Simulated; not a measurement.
System: CH3BeClGe.

The calculation's input:

```
crystal:
  periodic: [false, false, false]
  atoms:
    - symbol: C
      position_ang: [-1.740986, -2.283490, -2.007908]
    - symbol: Be
      position_ang: [-0.486261, -1.018553, -1.830803]
    - symbol: Cl
      position_ang: [-0.635529, -0.301834, -3.855213]
    - symbol: Ge
      position_ang: [-2.781121, -1.219246, -3.207591]
    - symbol: H
      position_ang: [0.400240, -0.464226, -0.972673]
    - symbol: H
      position_ang: [-2.247938, -2.816219, -1.182224]
    - symbol: H
      position_ang: [-0.960416, -2.930532, -2.480598]
basis:
  gaussian: {orbitals: def2-TZVPD}
output: {forces: true, orbitals: {seedname: orbitals}}
hamiltonian: {xc: {name: PBE0}}
```

Run with:

```sh
dft run input.yaml --threads 2 --pin off --max-ram 4350MiB --events-out events.jsonl --progress --plain --runs-dir runs
```

Geometry: PBE-D3(BJ)/def2-SVP.

Theory: isolated molecule in a Gaussian basis; Kohn-Sham density functional theory, functional PBE0.

Q: What can the converged electron density and electron localisation function tell about the bonding?

A: C–Be (1.79 Å): ρ at the midpoint is about 0.74 e/Å³; the ELF peaks at about 0.90 between the atoms; a polar covalent bond.
Be–Cl (2.15 Å): the density is about 0.56 e/Å³ at the midpoint; the ELF peaks at about 0.90 in the valence shell of Cl, 0.8 Å from its nucleus, and is about 0.85 at the midpoint.
Be–H (1.35 Å): ρ at the midpoint is about 0.65 e/Å³; the ELF climbs to about 1 towards the hydrogen.

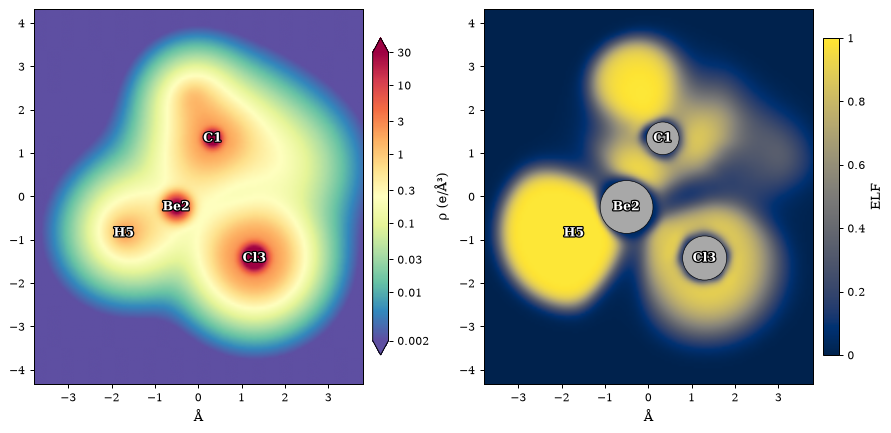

Computed electron density and electron localisation function on the plane of atoms C1, Be2 and H5, in this order. Grey discs cover the atomic cores in the ELF map. 

Run time: the run behind this (7 atoms in its input) took 6 s of wall time on 2 threads of Arm Neoverse V2. The host was shared, and the program was a development build.
